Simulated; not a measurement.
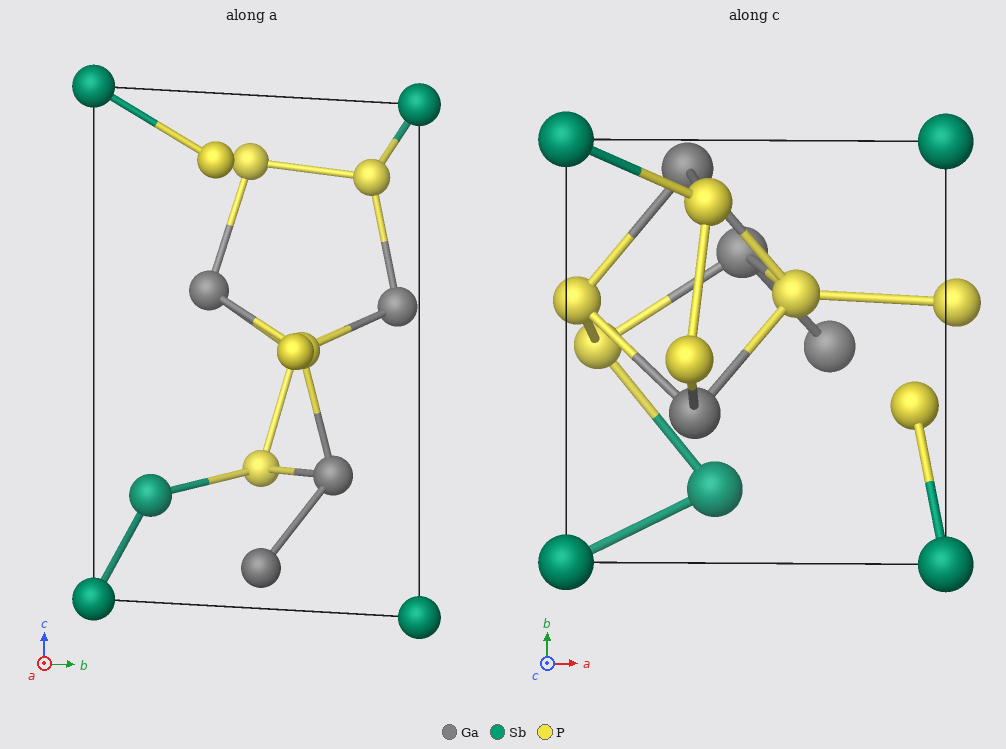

This ball-and-stick model is shown along the a axis and along the c axis. The frame is the unit cell; atoms at its boundary are shown with their periodic copies.

Ga$_{2}$SbP$_{3}$, a = 5.22 Å, b = 5.82 Å, c = 9.16 Å, α = 93.24°, β = 92.71°, γ = 90.17°.

The numbers come from DFT, PBEsol, plane waves, PAW, using a 420 eV plane-wave basis, k-points about 0.38 Å⁻¹ apart, Fermi-Dirac smearing of 0.05 eV, no spin polarisation.

Question: Does it come out as a metal, or with a gap?

Answer: A semiconductor at this level, with a gap of 0.52 eV, indirect; the smallest direct gap is 0.65 eV.

The structure comes from a structure type filled with these elements by a generator (whether the compound takes this form wasn't checked). What is shown is the relaxed result from the program, DFT, PBEsol, plane waves, PAW.

The PBEsol relaxation behind this (12 atoms in its input) took 2.7 min on one NVIDIA H100 GPU, with 2 threads of AMD EPYC 7R13 (Zen 3). The host was shared, so the time is rough. The program was a development build.
